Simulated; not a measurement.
# Which axis? Three views of IF

IF in the orthorhombic space group Cmcm; a = 4.623 Å, b = 6.446 Å and c = 7.450 Å. The picture shows the structure after relaxing cell and atoms with PBEsol.

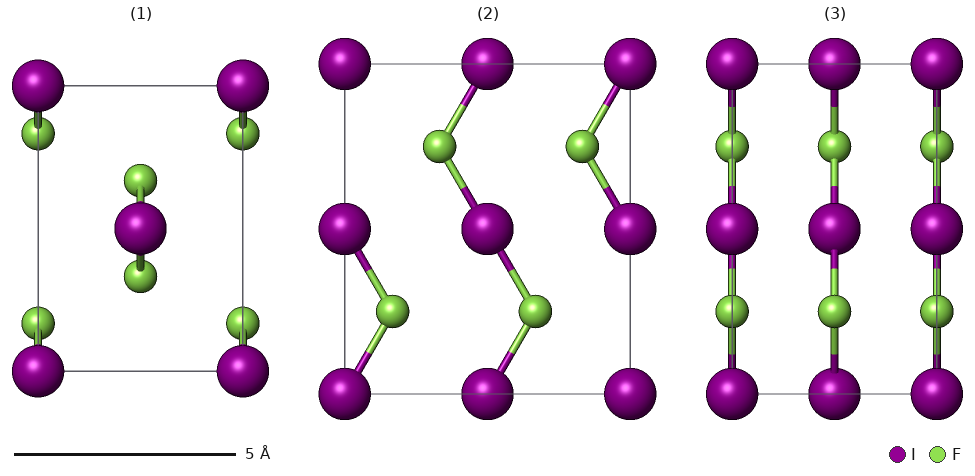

**Panel (1) looks down which axis?** Down c: its outline is spanned by a and b (4.62 by 6.45 Å), which the scale bar confirms.

**Panel (2) looks down which axis?** Down a: its outline is spanned by b and c (6.45 by 7.45 Å), which the scale bar confirms.

**Panel (3) looks down which axis?** Down b: its outline is spanned by a and c (4.62 by 7.45 Å), which the scale bar confirms.

Atoms that lie behind one another merge in such a view: the 21 balls drawn show at 13 places down a, 15 places down b and 11 places down c.

This arrangement was built for the calculation; it isn't taken from a measured crystal.

Measured cost: 11 s on 8 threads of Arm Neoverse V2, shared host (cell relaxation, PBEsol, IF, 4 atoms, k-mesh 8×8×4, cutoff 1142.9 eV).
